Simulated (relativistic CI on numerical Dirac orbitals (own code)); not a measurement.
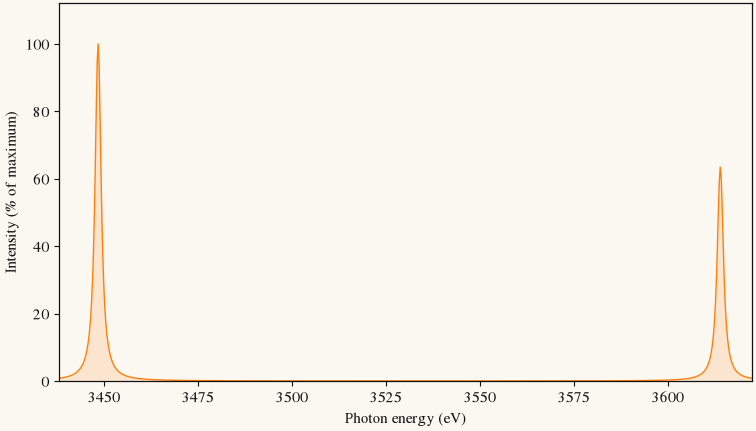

M₄,₅ X-ray absorption of Pa⁵⁺ (protactinium, Z = 91), [Rn], in a field of Oh symmetry with B40 = 4,920, B60 = 1,600 cm⁻¹ (Wybourne parameters). Multiplet model: relativistic Dirac–Coulomb–Breit theory, one configuration a step, Slater integrals scaled by 0.8, 80 K, Voigt broadening (Lorentzian 1.8 eV, Gaussian 0.5 eV full widths), computed with a radial Dirac CI code.

Q: What does the spectrum show?

A: The main maxima lie at 3448.5 eV (100) and 3614.0 eV (63), heights in % of the largest; the centroid is at 3513.1 eV. The lower edge holds 0.61 of the intensity (branching ratio, edges parted at 3531 eV), and the core spin-orbit splitting of the orbitals is 172 eV. The ground state has S = 0.00.

Note: free-ion energies, so absolute edge positions are off by a few eV from solids.
